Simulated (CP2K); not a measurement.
# CH3BCl2O (methoxydichloroborane) at PM3

Aim: the vertical ionisation energy of CH3BCl2O (methoxydichloroborane) at PM3, from 2 runs. 

The calculation is run with CP2K 2026.2.

7 further runs of the same task are left out: 5 that didn't finish, 2 set aside as unsound or not needed.

## (1) The structure to begin with

CH3BCl2O has 8 atoms, charge 0, and is taken as a singlet. SMILES: `COB(Cl)Cl`. Geometry: relaxed at PBE0-D4/def2-TZVP.

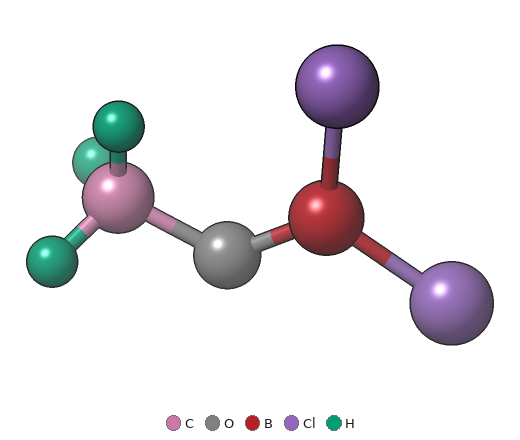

The structure, seen from a chosen angle (carbon pink, oxygen grey, boron red, chlorine purple, hydrogen teal).

## (2) A single-point energy at PM3

Input file molecule.xyz:

```xyz
8

C     -0.173000    -0.644100     0.940400
O      0.000100    -0.547100    -0.462300
B      0.213000     0.573500    -1.147500
Cl     0.382900     0.455700    -2.887600
Cl     0.331800     2.160700    -0.389600
H      0.452100    -1.462400     1.297300
H      0.104200     0.282000     1.445200
H     -1.218800    -0.875400     1.148200
```

Input file qs.inp:

```
&GLOBAL
  PROJECT qs
  RUN_TYPE ENERGY
  PRINT_LEVEL MEDIUM
&END GLOBAL

&FORCE_EVAL
  METHOD Quickstep
  &DFT
    # Quickstep
    &QS
      METHOD PM3
      EPS_DEFAULT 1.0E-10
      &SE
        &COULOMB
          CUTOFF [angstrom] 50
          RC_RANGE [angstrom] 0
        &END COULOMB
        &EXCHANGE
          CUTOFF [angstrom] 50
          RC_RANGE [angstrom] 0
        &END EXCHANGE
      &END SE
    &END QS
    &POISSON
      PERIODIC NONE
      POISSON_SOLVER ANALYTIC
    &END POISSON
    # SCF settings
    &SCF
      SCF_GUESS ATOMIC
      EPS_SCF 1.0E-07
      MAX_SCF 40
      &OT
        MINIMIZER DIIS
        PRECONDITIONER FULL_SINGLE_INVERSE
      &END OT
      &OUTER_SCF
        EPS_SCF 1.0E-07
        MAX_SCF 5
      &END OUTER_SCF
    &END SCF
    # extra output
    &PRINT
      &MOMENTS
        PERIODIC F
        REFERENCE COM
        MAX_MOMENT 1
      &END MOMENTS
      &MO_CUBES
        NLUMO 1
        NHOMO -1
        WRITE_CUBE F
      &END MO_CUBES
      &HIRSHFELD OFF
      &END HIRSHFELD
    &END PRINT
  &END DFT
  # structure
  &SUBSYS
    &CELL
      ABC 13.7 15.6 16.3
      PERIODIC NONE
    &END CELL
    &TOPOLOGY
      COORD_FILE_NAME molecule.xyz
      COORD_FILE_FORMAT XYZ
      &CENTER_COORDINATES
      &END CENTER_COORDINATES
    &END TOPOLOGY
  &END SUBSYS
&END FORCE_EVAL
```

On the command line:

```bash
$ OMP_NUM_THREADS=1 cp2k.psmp -i qs.inp > qs.out 2>&1
```

What it wrote, cut to the lines that bear on the results:

```text
CP2K| version string:                                       CP2K version 2026.2
[...]
 GLOBAL| Method name                                                        CP2K
[...]
 GLOBAL| Run type                                                         ENERGY
[...]
                             - Atoms:                                          8
[...]
                             - Spherical basis functions:                     23
[...]
 Number of electrons:                                                         30
[...]
     1 OT DIIS     0.80E-01    0.0     0.43532437       -36.9434643057 -3.69E+01
[...]
    23 OT DIIS     0.80E-01    0.0     0.00000008       -42.4084695792 -1.00E-12
  *** SCF run converged in    23 steps ***
  Core-core repulsion energy [eV]:                           2013.28088057358855
  Core Hamiltonian energy [eV]:                             -1778.80613467359194
  Two-electron integral energy [eV]:                        -2776.93578077946131
  Electronic energy [eV]:                                   -3167.27402506332282
  Total energy [eV]:                                        -1153.99314448973405
  Atomic reference energy [eV]:                              1147.46185734997493
  Heat of formation [kcal/mol]:                              -150.61507142348455
[...]
 SE_DIPOLE| Moment [Debye]          0.50737003       1.64590972      -2.78408799
 SE_DIPOLE| Derivative [a.u.]       0.00000000       0.00000000       0.00000000
 *** WARNING in qs_scf_post_se.F:140 :: Printing of MO cube files not ***
 *** implemented for Semi-Empirical method.                           ***
 ENERGY| Total FORCE_EVAL ( QS ) energy [hartree]            -42.408469579237938
[...]
```

Run time: 1.9 s. Hardware: 1 thread of Intel Xeon at 2.70GHz, shared host; peak memory 0.19 GiB.

## (3) The doublet cation, same level

molecule.xyz is that of step 2.

Input file mol.inp:

```
&GLOBAL
   PROJECT_NAME mol
   RUN_TYPE ENERGY
   PRINT_LEVEL MEDIUM
&END

&FORCE_EVAL
   METHOD QS
   &DFT
      CHARGE 1
      MULTIPLICITY 2
      SPIN_POLARIZED T
      &QS
         METHOD PM3
         EPS_DEFAULT 1.0E-10
         &SE
            &COULOMB
               CUTOFF [angstrom] 50
               RC_RANGE [angstrom] 0
            &END
            &EXCHANGE
               CUTOFF [angstrom] 50
               RC_RANGE [angstrom] 0
            &END
         &END
      &END
      &POISSON
         PERIODIC NONE
         POISSON_SOLVER ANALYTIC
      &END
      # SCF settings
      &SCF
         SCF_GUESS ATOMIC
         EPS_SCF 1.0E-07
         MAX_SCF 40
         &OT
            MINIMIZER DIIS
            PRECONDITIONER FULL_SINGLE_INVERSE
         &END
         &OUTER_SCF
            EPS_SCF 1.0E-07
            MAX_SCF 5
         &END
      &END
      &PRINT
         &MOMENTS
            PERIODIC F
            REFERENCE COM
            MAX_MOMENT 1
         &END
         &MO_CUBES
            NLUMO 1
            NHOMO -1
            WRITE_CUBE F
         &END
         &HIRSHFELD OFF
         &END
      &END
   &END
   # structure
   &SUBSYS
      &CELL
         ABC 13.7 15.6 16.3
         PERIODIC NONE
      &END
      &TOPOLOGY
         COORD_FILE_NAME molecule.xyz
         COORD_FILE_FORMAT XYZ
         &CENTER_COORDINATES
         &END
      &END
   &END
&END
```

On the command line:

```bash
$ OMP_NUM_THREADS=1 cp2k.psmp -i mol.inp -o mol.out
```

What it wrote, cut to the lines that bear on the results:

```text
CP2K| version string:                                       CP2K version 2026.2
[...]
 GLOBAL| Method name                                                        CP2K
[...]
 GLOBAL| Run type                                                         ENERGY
[...]
                             - Atoms:                                          8
[...]
                             - Spherical basis functions:                     23
[...]
 Number of electrons:                                                         15
[...]
     1 OT DIIS     0.80E-01    0.0     0.22433961       -36.6643125260 -3.67E+01
[...]
    20 OT DIIS     0.80E-01    0.0     0.00000009       -42.0150966000 -2.25E-11
  *** SCF run converged in    20 steps ***
  Core-core repulsion energy [eV]:                           2013.28088057358855
  Core Hamiltonian energy [eV]:                             -1718.80140411543221
  Two-electron integral energy [eV]:                        -2875.53679562208617
  Electronic energy [eV]:                                   -3156.56980192647507
  Total energy [eV]:                                        -1143.28892135288675
  Atomic reference energy [eV]:                              1147.46185734997493
  Heat of formation [kcal/mol]:                                96.23019778460629
[...]
 SE_DIPOLE| Moment [Debye]         -0.02097316       2.00944761       2.74310026
 SE_DIPOLE| Derivative [a.u.]       0.00000000       0.00000000       0.00000000
 *** WARNING in qs_scf_post_se.F:140 :: Printing of MO cube files not ***
 *** implemented for Semi-Empirical method.                           ***
 ENERGY| Total FORCE_EVAL ( QS ) energy [hartree]            -42.015096599999758
[...]
```

Run time: 3.3 s. Hardware: 1 thread of Intel Xeon at 2.70GHz, shared host; peak memory 0.19 GiB.

## (4) What came out

Level: PM3.

| quantity | value |
| --- | --- |
| singlet CH3BCl2O: total energy | -42.40847 Eh |
| singlet CH3BCl2O: dipole moment | 3.27 D |
| singlet CH3BCl2O: heat of formation | -150.6 kcal/mol |
| doublet cation: total energy | -42.01510 Eh |
| doublet cation: heat of formation | 96.2 kcal/mol |
| vertical ionisation energy (to the doublet cation) | 10.704 eV |

What this shows: Removing an electron at fixed nuclei costs 10.70 eV (1033 kJ/mol).
